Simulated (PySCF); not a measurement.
**Two runs on CH9BOSi2**

System: CH9BOSi2, SMILES BCO[SiH2][SiH3].
Method of the first run: TDDFT HF/def2-SVPD, vertical, gas phase, core orbitals frozen in the response (PySCF 2.14.0).

The geometry comes from this level: PBE0-D3(BJ)/def2-SVP. Text and figures count atoms from 1; the logs count them from 0 in places.

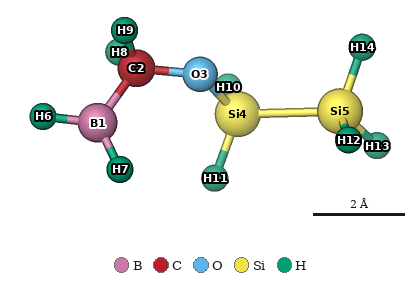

Fig. 1: The structure (ball-and-stick view, seen at a tilt; atoms are numbered from 1 in the order of the input). Bond lengths as drawn: B–C 1.56 Å, B–H 1.21 Å, C–H 1.11 Å, C–O 1.41 Å, H–Si 1.49 to 1.50 Å, O–Si 1.67 Å and Si–Si 2.34 Å.

## Input, the first run
```
{"job": {"kind": "uv", "xc": "HF", "basis": "def2-SVPD", "ip": true}, "charge": 0, "multiplicity": 1}
B     -2.661613     0.290106     0.173456
C     -1.570765     1.056859    -0.627128
O     -0.244567     1.031669    -0.151825
Si     0.764687    -0.286653    -0.325405
Si     2.754732     0.253405     0.777295
H     -3.797544     0.333954    -0.240836
H     -2.416836    -0.309592     1.193563
H     -1.632584     0.777338    -1.702937
H     -1.916715     2.114152    -0.629549
H      1.001316    -0.570307    -1.780900
H      0.137875    -1.520004     0.257052
H      2.492686     0.499326     2.228021
H      3.721260    -0.881893     0.647665
H      3.365974     1.477417     0.175418
```

The first line tells a small driver script what to run in PySCF; the rest is the geometry in Å.

Launched with:
```bash
OMP_NUM_THREADS=1 python <driver script> task.json out
```

Hardware: 1 CPU thread, shared host.

## Output (the first run)
```
final grid: 105824 points
cycle   1  E = -720.1329781792  dE =  1.058e-01  |g| = 5.666e-01  |ddm| = 3.830e+00
cycle   2  E = -720.2131844335  dE = -8.021e-02  |g| = 3.175e-01  |ddm| = 1.193e+00
cycle   3  E = -720.2337708519  dE = -2.059e-02  |g| = 7.607e-02  |ddm| = 4.234e-01
cycle   4  E = -720.2358185862  dE = -2.048e-03  |g| = 1.256e-02  |ddm| = 2.068e-01
cycle   5  E = -720.2358972280  dE = -7.864e-05  |g| = 3.351e-03  |ddm| = 4.100e-02
cycle   6  E = -720.2359040418  dE = -6.814e-06  |g| = 9.444e-04  |ddm| = 1.109e-02
cycle   7  E = -720.2359046832  dE = -6.414e-07  |g| = 2.113e-04  |ddm| = 3.481e-03
cycle   8  E = -720.2359047214  dE = -3.825e-08  |g| = 4.775e-05  |ddm| = 9.375e-04
cycle   9  E = -720.2359047234  dE = -1.968e-09  |g| = 1.373e-05  |ddm| = 2.012e-04
cycle  10  E = -720.2359047236  dE = -1.810e-10  |g| = 4.245e-06  |ddm| = 5.235e-05
converged SCF energy = -720.2359047236

Static polarisability (au): isotropic 82.347, principal 72.875 75.683 98.484

Singlet excitations
state   eV       nm        f      main configurations
  1   6.5256    190.0   0.00254   H-1->L 0.58, H-2->L 0.10
  2   6.9306    178.9   0.00047   H-5->L 0.73
  3   7.6030    163.1   0.03841   H->L+3 0.24, H->L+4 0.24, H->L+5 0.18
  4   8.1054    153.0   0.04624   H->L+6 0.60, H->L+5 0.10
  5   8.4334    147.0   0.00208   H-1->L+4 0.26, H-1->L+3 0.22, H-1->L+1 0.11
  6   8.7429    141.8   0.00889   H->L+2 0.51, H->L+4 0.17, H->L+1 0.10
  7   8.9386    138.7   0.77089   H->L+3 0.41, H->L 0.21
  8   9.2727    133.7   0.04440   H->L+7 0.56, H->L+10 0.10
  9   9.3282    132.9   0.10195   H-1->L+1 0.22, H-3->L 0.15, H-2->L 0.09
 10   9.3775    132.2   0.01234   H-1->L+1 0.19, H-3->L 0.18

Triplet excitations (Tamm-Dancoff, eV): 5.7391 5.9188 6.4067 6.7274
Vertical ionisation energy (delta-SCF) = 9.2429 eV
```

The second run used a changed input.

## The two runs side by side

```tsv
quantity	the first run	the second run
outcome	converged	converged
total energy (hartree)	−720.235905	−722.206443
HOMO (eV)	−10.93	−9.25
LUMO (eV)	1.98	−0.51
dipole moment (D)	1.01	0.93
lowest excitation (eV)	6.53	5.55
SCF iterations	10	11
strongest computed line (eV)	8.94	6.87
basis functions	183	183
wall time (shared host)	21 s	2.1 min
```

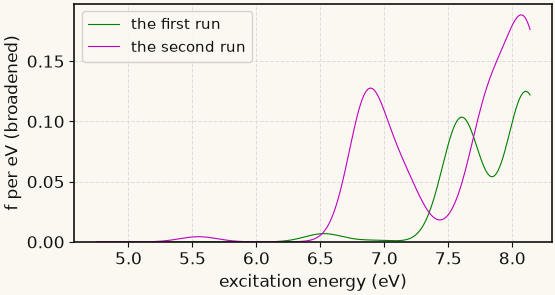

Fig. 2: Absorption of the two runs from their computed states, each broadened by a Gaussian of 0.35 eV full width; the range ends where the shorter list of states ends.

Which change of the input explains these differences?

The change (lines with − go, lines with + come):
```diff
-"xc": "HF"
+"xc": "BHandHLYP"
```

The total energies belong to different methods, so their difference says nothing on which is more stable or more accurate. The HOMO goes from −10.93 to −9.25 eV. The LUMO goes from 1.98 to −0.51 eV. The dipole moment goes from 1.01 to 0.93 D. The lowest excitation goes from 6.53 to 5.55 eV. The strongest computed line goes from 8.94 to 6.87 eV (the strongest in each run, whichever transition that is). The method changes from HF to BHandHLYP. The SCF takes 11 iterations against 10.

## Output (the second run)
```
coarse grid: 12088 points
cycle   1  E = -722.0671291323  dE =  5.355e-02  |g| = 5.780e-01  |ddm| = 4.170e+00
cycle   2  E = -722.0392517979  dE =  2.788e-02  |g| = 7.234e-01  |ddm| = 1.560e+00
cycle   3  E = -722.1390827647  dE = -9.983e-02  |g| = 4.862e-02  |ddm| = 7.803e-01
cycle   4  E = -722.1396735879  dE = -5.908e-04  |g| = 1.074e-02  |ddm| = 1.036e-01
cycle   5  E = -722.1397091179  dE = -3.553e-05  |g| = 2.480e-03  |ddm| = 2.827e-02
cycle   6  E = -722.1397109579  dE = -1.840e-06  |g| = 5.574e-04  |ddm| = 4.595e-03
final grid: 105824 points
cycle   7  E = -722.2064425872  dE = -8.481e-06  |g| = 1.095e-03  |ddm| = 4.058e-02
cycle   8  E = -722.2064428003  dE = -2.132e-07  |g| = 7.887e-04  |ddm| = 4.413e-03
cycle   9  E = -722.2064429520  dE = -1.517e-07  |g| = 1.020e-04  |ddm| = 9.686e-04
cycle  10  E = -722.2064429547  dE = -2.693e-09  |g| = 5.272e-05  |ddm| = 2.861e-04
cycle  11  E = -722.2064429554  dE = -6.742e-10  |g| = 1.644e-05  |ddm| = 8.353e-05
converged SCF energy = -722.2064429554

Static polarisability (au): isotropic 86.852, principal 75.852 78.995 105.710

Singlet excitations
state   eV       nm        f      main configurations
  1   5.5473    223.5   0.00160   H-1->L 0.72, H->L 0.14
  2   6.4056    193.6   0.00006   H-5->L 0.55, H-4->L 0.39
  3   6.8697    180.5   0.04429   H->L 0.55, H->L+1 0.20, H-1->L 0.12
  4   7.1439    173.6   0.00985   H->L+1 0.54, H->L 0.09, H-1->L+1 0.08
  5   7.1656    173.0   0.00773   H-1->L+1 0.71
  6   7.5566    164.1   0.00312   H-2->L 0.70, H->L 0.09
  7   7.8100    158.8   0.03784   H->L+4 0.64
  8   7.9950    155.1   0.00606   H->L+2 0.66, H->L+3 0.11, H->L+5 0.09
  9   8.0920    153.2   0.03000   H-3->L 0.43, H-6->L 0.25
 10   8.1388    152.3   0.03005   H-1->L+2 0.56, H-1->L+3 0.11

Triplet excitations (Tamm-Dancoff, eV): 5.0717 5.6388 6.2212 6.6320
Vertical ionisation energy (delta-SCF) = 9.9999 eV
```

Hardware for the timed runs behind this: one thread of Arm Neoverse V1. The machines were shared with other jobs.
